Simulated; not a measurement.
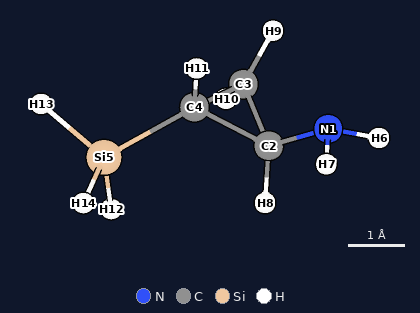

Figure 1. The starting structure (ball-and-stick view, seen at a tilt; atoms are numbered from 1 in the order of the input).

Run report: C3H9NSi, nudged elastic band (part 1 of 2)

C3H9NSi, computed with RKS PBE-D4/def2-SVP.

The run did not end well. It belongs to a series of runs on one base structure; here: band between the two ends.

## The input
```yaml
crystal:
  periodic: [false, false, false]
  atoms:
    - { symbol: "N", position_ang: [-1.245417, 1.71583, -0.548087] }
    - { symbol: C, position_ang: [-0.729978, 0.592762, 0.190208] }
    - { symbol: C, position_ang: [0.569616, 0.788998, 0.923639] }
    - { symbol: C, position_ang: [0.542405, -0.050425, -0.345397] }
    - { symbol: Si, position_ang: [0.783815, -1.907763, -0.303378] }
    - { symbol: H, position_ang: [-1.81987, 2.307734, 0.066738] }
    - { symbol: H, position_ang: [-1.872382, 1.390101, -1.295547] }
    - { symbol: H, position_ang: [-1.448305, -0.103094, 0.677051] }
    - { symbol: H, position_ang: [1.02607, 1.787875, 0.844853] }
    - { symbol: H, position_ang: [0.707714, 0.287388, 1.895299] }
    - { symbol: H, position_ang: [0.939043, 0.470966, -1.234384] }
    - { symbol: H, position_ang: [0.158781, -2.459277, 0.953072] }
    - { symbol: H, position_ang: [2.244366, -2.278085, -0.306273] }
    - { symbol: H, position_ang: [0.131243, -2.572211, -1.489095] }
basis:
  gaussian: { orbitals: def2-SVP }
hamiltonian:
  xc: pbe
  dispersion: d4
neb:
  order_check: false
  images: 7
  f_tol: 0.05
  max_iterations: 60
  final_atoms:
    - { symbol: "N", position_ang: [-1.39254255, 1.41402282, -0.35383489] }
    - { symbol: C, position_ang: [-0.83597199, 0.24930708, 0.39562588] }
    - { symbol: C, position_ang: [0.43775245, 0.64345784, 1.0790279] }
    - { symbol: C, position_ang: [0.49122181, -0.16200125, -0.22034413] }
    - { symbol: Si, position_ang: [0.81721741, -2.00430621, -0.27766602] }
    - { symbol: H, position_ang: [-2.0315731, 1.95631795, 0.25087261] }
    - { symbol: H, position_ang: [-1.95959172, 1.07920676, -1.14939714] }
    - { symbol: H, position_ang: [-0.69206992, 2.1234807, -0.76644178] }
    - { symbol: H, position_ang: [0.83342728, 1.6795563, 0.9793719] }
    - { symbol: H, position_ang: [0.69699392, 0.18516866, 2.05009721] }
    - { symbol: H, position_ang: [0.90166383, 0.42875079, -1.0747782] }
    - { symbol: H, position_ang: [0.50741951, -2.62584334, 1.05722724] }
    - { symbol: H, position_ang: [2.25665739, -2.3277117, -0.61504458] }
    - { symbol: H, position_ang: [-0.04350332, -2.6686074, -1.32601701] }
  initial_path:
    images:
      - { positions_ang: [[-1.245417, 1.71583, -0.548087], [-0.729978, 0.592762, 0.190208], [0.569616, 0.788998, 0.923639], [0.542405, -0.050425, -0.345397], [0.783815, -1.907763, -0.303378], [-1.81987, 2.307734, 0.066738], [-1.872382, 1.390101, -1.295547], [-1.448305, -0.103094, 0.677051], [1.02607, 1.787875, 0.844853], [0.707714, 0.287388, 1.895299], [0.939043, 0.470966, -1.234384], [0.158781, -2.459277, 0.953072], [2.244366, -2.278085, -0.306273], [0.131243, -2.572211, -1.489095]] }
      - { positions_ang: [[-1.28920332, 1.66366695, -0.51200851], [-0.75739682, 0.54966085, 0.20789953], [0.53518207, 0.75750209, 0.93326563], [0.53539686, -0.06520783, -0.33741331], [0.77511591, -1.92424675, -0.29553367], [-1.87071332, 2.26049259, 0.11031302], [-1.92802085, 1.35010489, -1.25304405], [-1.11519407, 0.24940998, 0.40861386], [0.99363875, 1.75997358, 0.88082471], [0.68560675, 0.25534159, 1.90823821], [0.91450071, 0.44177875, -1.21805126], [0.16333809, -2.47965018, 0.96372362], [2.22174983, -2.2645879, -0.29871553], [0.12310044, -2.58343962, -1.46941326]] }
      - { positions_ang: [[-1.33298964, 1.6115039, -0.47593002], [-0.78481564, 0.50655969, 0.22559107], [0.50074814, 0.72600619, 0.94289226], [0.52838872, -0.07999066, -0.32942961], [0.76641681, -1.94073049, -0.28768934], [-1.92155664, 2.21325119, 0.15388804], [-1.98365971, 1.31010879, -1.2105411], [-0.78208314, 0.60191396, 0.14017672], [0.96120749, 1.73207216, 0.91679641], [0.6634995, 0.22329518, 1.92117742], [0.88995841, 0.4125915, -1.20171852], [0.16789517, -2.50002335, 0.97437523], [2.19913365, -2.2510908, -0.29115805], [0.11495787, -2.59466824, -1.44973151]] }
      - { positions_ang: [[-1.37677597, 1.55934085, -0.43985153], [-0.81223446, 0.46345854, 0.2432826], [0.46631421, 0.69451028, 0.9525189], [0.52138058, -0.09477349, -0.32144592], [0.75771772, -1.95721424, -0.27984501], [-1.97239996, 2.16600978, 0.19746306], [-2.03929856, 1.27011268, -1.16803814], [-0.44897221, 0.95441794, -0.12826042], [0.92877624, 1.70417074, 0.95276812], [0.64139224, 0.19124876, 1.93411663], [0.86541612, 0.38340425, -1.18538578], [0.17245226, -2.52039653, 0.98502685], [2.17651748, -2.23759371, -0.28360058], [0.10681531, -2.60589686, -1.43004977]] }
      - { positions_ang: [[-1.42056229, 1.5071778, -0.40377304], [-0.83965327, 0.42035739, 0.26097413], [0.43188028, 0.66301438, 0.96214553], [0.51437244, -0.10955632, -0.31346223], [0.74901863, -1.97369799, -0.27200068], [-2.02324328, 2.11876837, 0.24103808], [-2.09493742, 1.23011658, -1.12553519], [-0.11586128, 1.30692192, -0.39669757], [0.89634499, 1.67626932, 0.98873983], [0.61928499, 0.15920235, 1.94705584], [0.84087382, 0.35421701, -1.16905304], [0.17700934, -2.54076971, 0.99567847], [2.15390131, -2.22409661, -0.27604311], [0.09867274, -2.61712548, -1.41036802]] }
      - { positions_ang: [[-1.41355735, 1.48388905, -0.3912885], [-0.83873295, 0.37759481, 0.29463707], [0.43334832, 0.65812524, 0.99136612], [0.50858478, -0.12266755, -0.2901827], [0.76606832, -1.98135004, -0.27341702], [-2.02532573, 2.07815577, 0.24349671], [-2.06110099, 1.19238912, -1.13150068], [-0.25991344, 1.51106162, -0.48913362], [0.88061556, 1.67709107, 0.98639785], [0.63871223, 0.16569393, 1.97281618], [0.85607133, 0.37285045, -1.14548433], [0.25961188, -2.56203812, 1.01106566], [2.17959033, -2.25000038, -0.36079348], [0.06312872, -2.62999596, -1.38928027]] }
      - { positions_ang: [[-1.40655242, 1.46060031, -0.37880397], [-0.83781263, 0.33483223, 0.32830001], [0.43481636, 0.65323611, 1.02058672], [0.50279712, -0.13577879, -0.26690318], [0.78311802, -1.9890021, -0.27483335], [-2.02740819, 2.03754316, 0.24595535], [-2.02726457, 1.15466167, -1.13746616], [-0.4039656, 1.71520131, -0.58156967], [0.86488613, 1.67791281, 0.98405586], [0.65813946, 0.1721855, 1.99857653], [0.87126883, 0.3914839, -1.12191562], [0.34221443, -2.58330652, 1.02645285], [2.20527935, -2.27590415, -0.44554385], [0.02758471, -2.64286644, -1.36819252]] }
      - { positions_ang: [[-1.39954749, 1.43731157, -0.36631943], [-0.83689231, 0.29206966, 0.36196295], [0.43628441, 0.64834698, 1.04980731], [0.49700947, -0.14889002, -0.24362365], [0.80016772, -1.99665416, -0.27624968], [-2.02949064, 1.99693056, 0.24841398], [-1.99342814, 1.11693421, -1.14343165], [-0.54801776, 1.91934101, -0.67400573], [0.8491567, 1.67873455, 0.98171388], [0.67756669, 0.17867708, 2.02433687], [0.88646633, 0.41011734, -1.09834691], [0.42481697, -2.60457493, 1.04184005], [2.23096837, -2.30180793, -0.53029422], [-0.00795931, -2.65573692, -1.34710476]] }
      - { positions_ang: [[-1.39254255, 1.41402282, -0.35383489], [-0.83597199, 0.24930708, 0.39562588], [0.43775245, 0.64345784, 1.0790279], [0.49122181, -0.16200125, -0.22034413], [0.81721741, -2.00430621, -0.27766602], [-2.0315731, 1.95631795, 0.25087261], [-1.95959172, 1.07920676, -1.14939714], [-0.69206992, 2.1234807, -0.76644178], [0.83342728, 1.6795563, 0.9793719], [0.69699392, 0.18516866, 2.05009721], [0.90166383, 0.42875079, -1.0747782], [0.50741951, -2.62584334, 1.05722724], [2.25665739, -2.3277117, -0.61504458], [-0.04350332, -2.6686074, -1.32601701]] }
```

Hardware: 2 threads of Arm Neoverse V2, 24 GiB of memory available, shared host.

Launch command:
```bash
dft run input.yaml --threads 2 --pin off --max-ram 3072MiB --backend cpu --events-out ev --progress --plain --runs-dir out
```

## What the program printed
```
Engine: dft, aarch64-unknown-linux-gnu
Functional definition: PBE
  parameter kappa = 0.804
  parameter beta = 0.06672455060314922
  exchange = pbe_x(kappa = kappa, mu = beta*pi^2/3)
  correlation = pbe_c(beta = beta)
1364 factors; their error is unknown
mean field evaluation 1: about -12596.3841 eV, gradient 6.8e1 eV
mean field evaluation 2: about -12568.2876 eV, gradient 1.2e2 eV
mean field evaluation 4: about -12607.9291 eV, gradient 6.2e0 eV
mean field evaluation 8: about -12608.0231 eV, gradient 3.9e-1 eV
mean field evaluation 16: about -12607.9268 eV, gradient 4.1e-3 eV
mean field -12607.92681468 eV, -463.3327644797 hartree, gradient 4.2e-5 eV, S^2 0.000000; 0 other end points of the search recorded, 0 dependent functions left out
the calculation of the forces begins
reference -12607.92685535 eV, -463.3327659744 hartree; 24, 24 occupied and 95, 95 virtual orbitals, 1364 factors
1364 factors; their error is unknown
mean field evaluation 32: about -12605.2955 eV, gradient 6.2e-2 eV
mean field -12605.29548346 eV, -463.2360648411 hartree, gradient 3.9e-5 eV, S^2 0.000000; 0 other end points of the search recorded, 0 dependent functions left out
[... from here on the field's lines of each further geometry are left out, up to the last ...]
NEB iter   1: max|band force component| = 2.932e3 eV/Å  barrier→ = 388.7805 eV  barrier← = 386.1546 eV  Δτ_max = 0.2000 Å  (274 SCF iters)
NEB iter   2: max|band force component| = 3.124e2 eV/Å  barrier→ = 85.1718 eV  barrier← = 82.5459 eV  Δτ_max = 0.1917 Å  (230 SCF iters)
NEB iter   3: max|band force component| = 3.104e2 eV/Å  barrier→ = 68.4961 eV  barrier← = 65.8702 eV  Δτ_max = 0.1014 Å  (229 SCF iters)
NEB iter   4: max|band force component| = 2.264e2 eV/Å  barrier→ = 54.7480 eV  barrier← = 52.1221 eV  Δτ_max = 0.1014 Å  (225 SCF iters)
NEB iter   5: max|band force component| = 1.482e2 eV/Å  barrier→ = 37.9659 eV  barrier← = 35.3400 eV  Δτ_max = 0.1008 Å  (224 SCF iters)
NEB iter   6: max|band force component| = 9.005e1 eV/Å  barrier→ = 24.5973 eV  barrier← = 21.9714 eV  Δτ_max = 0.0989 Å  (219 SCF iters)
NEB iter   7: max|band force component| = 6.315e1 eV/Å  barrier→ = 19.3643 eV  barrier← = 16.7384 eV  Δτ_max = 0.0994 Å  (222 SCF iters)
NEB iter   8: max|band force component| = 3.853e1 eV/Å  barrier→ = 13.8998 eV  barrier← = 11.2739 eV  Δτ_max = 0.1001 Å  (221 SCF iters)
NEB iter   9: max|band force component| = 2.496e1 eV/Å  barrier→ = 10.3424 eV  barrier← = 7.7165 eV  Δτ_max = 0.1003 Å  (222 SCF iters)
NEB iter  10: max|band force component| = 2.081e1 eV/Å  barrier→ = 8.6133 eV  barrier← = 5.9874 eV  Δτ_max = 0.1025 Å  (211 SCF iters)
NEB iter  11: max|band force component| = 1.625e1 eV/Å  barrier→ = 7.7141 eV  barrier← = 5.0882 eV  Δτ_max = 0.1022 Å  (227 SCF iters)
NEB iter  12: max|band force component| = 1.135e1 eV/Å  barrier→ = 5.6049 eV  barrier← = 2.9790 eV  Δτ_max = 0.1005 Å  (220 SCF iters)
NEB iter  13: max|band force component| = 8.501e0 eV/Å  barrier→ = 4.7635 eV  barrier← = 2.1376 eV  Δτ_max = 0.1972 Å  (213 SCF iters)
NEB iter  14: max|band force component| = 4.506e0 eV/Å  barrier→ = 4.4255 eV  barrier← = 1.7996 eV  Δτ_max = 0.2000 Å  (211 SCF iters)
NEB iter  15: max|band force component| = 4.133e0 eV/Å  barrier→ = 3.9788 eV  barrier← = 1.3529 eV  Δτ_max = 0.2000 Å  (225 SCF iters)
NEB iter  16: max|band force component| = 2.765e0 eV/Å  barrier→ = 3.8765 eV  barrier← = 1.2506 eV  Δτ_max = 0.2000 Å  (225 SCF iters)
NEB iter  17: max|band force component| = 1.854e0 eV/Å  barrier→ = 4.0085 eV  barrier← = 1.3826 eV  Δτ_max = 0.1989 Å  (219 SCF iters)
NEB iter  18: max|band force component| = 1.437e0 eV/Å  barrier→ = 4.0372 eV  barrier← = 1.4113 eV  Δτ_max = 0.2000 Å  (210 SCF iters)
NEB iter  19: max|band force component| = 1.415e0 eV/Å  barrier→ = 4.3750 eV  barrier← = 1.7491 eV  Δτ_max = 0.1004 Å  (224 SCF iters)
NEB iter  20: max|band force component| = 9.584e-1 eV/Å  barrier→ = 4.2413 eV  barrier← = 1.6155 eV  Δτ_max = 0.1007 Å  (211 SCF iters)
NEB iter  21: max|band force component| = 7.921e-1 eV/Å  barrier→ = 4.3238 eV  barrier← = 1.6979 eV  Δτ_max = 0.1005 Å  (210 SCF iters)
NEB iter  22: max|band force component| = 9.127e-1 eV/Å  barrier→ = 4.1219 eV  barrier← = 1.4960 eV  Δτ_max = 0.0502 Å  (216 SCF iters)
NEB iter  23: max|band force component| = 8.838e-1 eV/Å  barrier→ = 3.9436 eV  barrier← = 1.3177 eV  Δτ_max = 0.0501 Å  (217 SCF iters)
NEB iter  24: max|band force component| = 8.274e-1 eV/Å  barrier→ = 3.7987 eV  barrier← = 1.1728 eV  Δτ_max = 0.0502 Å  (216 SCF iters)
NEB iter  25: max|band force component| = 8.509e-1 eV/Å  barrier→ = 3.6044 eV  barrier← = 0.9785 eV  Δτ_max = 0.1001 Å  (215 SCF iters)
NEB iter  26: max|band force component| = 1.211e0 eV/Å  barrier→ = 3.0897 eV  barrier← = 0.4638 eV  Δτ_max = 0.0502 Å  (219 SCF iters)
NEB iter  27: max|band force component| = 1.050e0 eV/Å  barrier→ = 3.0412 eV  barrier← = 0.4153 eV  Δτ_max = 0.0501 Å  (216 SCF iters)
NEB iter  28: max|band force component| = 6.309e-1 eV/Å  barrier→ = 3.0012 eV  barrier← = 0.3753 eV  Δτ_max = 0.1000 Å  (215 SCF iters)
NEB iter  29: max|band force component| = 7.451e-1 eV/Å  barrier→ = 2.9666 eV  barrier← = 0.3408 eV  Δτ_max = 0.1001 Å  (213 SCF iters)
NEB iter  30: max|band force component| = 7.217e-1 eV/Å  barrier→ = 2.9639 eV  barrier← = 0.3380 eV  Δτ_max = 0.1003 Å  (210 SCF iters)
NEB iter  31: max|band force component| = 7.826e-1 eV/Å  barrier→ = 2.9477 eV  barrier← = 0.3218 eV  Δτ_max = 0.1977 Å  (213 SCF iters)
NEB iter  32: max|band force component| = 6.527e-1 eV/Å  barrier→ = 2.8333 eV  barrier← = 0.2074 eV  Δτ_max = 0.2000 Å  (205 SCF iters)
NEB iter  33: max|band force component| = 4.775e-1 eV/Å  barrier→ = 2.8329 eV  barrier← = 0.2070 eV  CI = image 7  Δτ_max = 0.2000 Å  (208 SCF iters)
NEB iter  34: max|band force component| = 4.001e-1 eV/Å  barrier→ = 2.8305 eV  barrier← = 0.2046 eV  CI = image 7  Δτ_max = 0.2000 Å  (207 SCF iters)
NEB iter  35: max|band force component| = 6.097e-1 eV/Å  barrier→ = 2.8281 eV  barrier← = 0.2022 eV  CI = image 7  Δτ_max = 0.1005 Å  (214 SCF iters)
NEB iter  36: max|band force component| = 4.725e-1 eV/Å  barrier→ = 2.8279 eV  barrier← = 0.2020 eV  CI = image 7  Δτ_max = 0.1002 Å  (215 SCF iters)
NEB iter  37: max|band force component| = 1.890e-1 eV/Å  barrier→ = 2.8278 eV  barrier← = 0.2019 eV  CI = image 7  Δτ_max = 0.2000 Å  (215 SCF iters)
NEB iter  38: max|band force component| = 3.699e-1 eV/Å  barrier→ = 2.8278 eV  barrier← = 0.2019 eV  CI = image 7  Δτ_max = 0.1003 Å  (216 SCF iters)
NEB iter  39: max|band force component| = 2.593e-1 eV/Å  barrier→ = 2.8278 eV  barrier← = 0.2019 eV  CI = image 7  Δτ_max = 0.1002 Å  (216 SCF iters)
NEB iter  40: max|band force component| = 1.956e-1 eV/Å  barrier→ = 2.8278 eV  barrier← = 0.2019 eV  CI = image 7  Δτ_max = 0.1006 Å  (219 SCF iters)
NEB iter  41: max|band force component| = 1.945e-1 eV/Å  barrier→ = 2.8278 eV  barrier← = 0.2019 eV  CI = image 7  Δτ_max = 0.1007 Å  (217 SCF iters)
NEB iter  42: max|band force component| = 1.958e-1 eV/Å  barrier→ = 2.8278 eV  barrier← = 0.2019 eV  CI = image 7  Δτ_max = 0.0502 Å  (214 SCF iters)
NEB iter  43: max|band force component| = 1.723e-1 eV/Å  barrier→ = 2.8278 eV  barrier← = 0.2019 eV  CI = image 7  Δτ_max = 0.0500 Å  (221 SCF iters)
NEB iter  44: max|band force component| = 1.546e-1 eV/Å  barrier→ = 2.8278 eV  barrier← = 0.2019 eV  CI = image 7  Δτ_max = 0.0500 Å  (224 SCF iters)
NEB iter  45: max|band force component| = 1.628e-1 eV/Å  barrier→ = 2.8278 eV  barrier← = 0.2019 eV  CI = image 7  Δτ_max = 0.0501 Å  (223 SCF iters)
NEB iter  46: max|band force component| = 1.529e-1 eV/Å  barrier→ = 2.8278 eV  barrier← = 0.2019 eV  CI = image 7  Δτ_max = 0.0500 Å  (222 SCF iters)
NEB iter  47: max|band force component| = 1.585e-1 eV/Å  barrier→ = 2.8278 eV  barrier← = 0.2019 eV  CI = image 7  Δτ_max = 0.0500 Å  (221 SCF iters)
NEB iter  48: max|band force component| = 1.411e-1 eV/Å  barrier→ = 2.8278 eV  barrier← = 0.2019 eV  CI = image 7  Δτ_max = 0.0500 Å  (223 SCF iters)
NEB iter  49: max|band force component| = 1.442e-1 eV/Å  barrier→ = 2.8278 eV  barrier← = 0.2019 eV  CI = image 7  Δτ_max = 0.0503 Å  (221 SCF iters)
NEB iter  50: max|band force component| = 1.789e-1 eV/Å  barrier→ = 2.8278 eV  barrier← = 0.2019 eV  CI = image 7  Δτ_max = 0.0501 Å  (223 SCF iters)
NEB iter  51: max|band force component| = 2.378e-1 eV/Å  barrier→ = 2.8278 eV  barrier← = 0.2019 eV  CI = image 7  Δτ_max = 0.1007 Å  (222 SCF iters)
NEB iter  52: max|band force component| = 3.401e-1 eV/Å  barrier→ = 2.8278 eV  barrier← = 0.2019 eV  CI = image 7  Δτ_max = 0.2000 Å  (217 SCF iters)
NEB iter  53: max|band force component| = 3.098e-1 eV/Å  barrier→ = 2.8278 eV  barrier← = 0.2019 eV  CI = image 7  Δτ_max = 0.2000 Å  (222 SCF iters)
NEB iter  54: max|band force component| = 5.153e-1 eV/Å  barrier→ = 2.8278 eV  barrier← = 0.2019 eV  CI = image 7  Δτ_max = 0.1008 Å  (226 SCF iters)
NEB iter  55: max|band force component| = 7.151e-1 eV/Å  barrier→ = 2.8278 eV  barrier← = 0.2019 eV  CI = image 7  Δτ_max = 0.1007 Å  (218 SCF iters)
NEB iter  56: max|band force component| = 5.642e0 eV/Å  barrier→ = 2.9511 eV  barrier← = 0.3252 eV  CI = image 2  Δτ_max = 0.2000 Å  (222 SCF iters)
NEB iter  57: max|band force component| = 1.596e0 eV/Å  barrier→ = 3.0030 eV  barrier← = 0.3771 eV  CI = image 7  Δτ_max = 0.1989 Å  (209 SCF iters)
NEB iter  58: max|band force component| = 5.798e0 eV/Å  barrier→ = 3.1410 eV  barrier← = 0.5151 eV  CI = image 2  Δτ_max = 0.1999 Å  (215 SCF iters)
NEB iter  59: max|band force component| = 5.841e0 eV/Å  barrier→ = 3.0659 eV  barrier← = 0.4400 eV  CI = image 2  Δτ_max = 0.2000 Å  (207 SCF iters)
the calculation of the forces begins
reference -12605.12534968 eV, -463.2298125399 hartree; 24, 24 occupied and 95, 95 virtual orbitals, 1364 factors
these checks for a lower state are left out or cut short: starts, cluster_reference, orbital_swaps, neighbouring_geometries, increment
1364 factors; their error is unknown
mean field -12604.43363154 eV, -463.2043923671 hartree, gradient 1.2e-5 eV, S^2 0.000000; 0 other end points of the search recorded, 0 dependent functions left out
the calculation of the forces begins
reference -12604.43366910 eV, -463.2043937475 hartree; 24, 24 occupied and 95, 95 virtual orbitals, 1364 factors
NEB iter  60: max|band force component| = 3.202e0 eV/Å  barrier→ = 3.4840 eV  barrier← = 0.8581 eV  CI = image 7  Δτ_max = 0.1989 Å  (210 SCF iters)
```

Run time: the PBE-D4/def2-SVP path search behind this (14 atoms in its input) lasted 14 min of wall time on 2 threads of Arm Neoverse V2. The machine was shared, so the time is rough. The program was a development build.
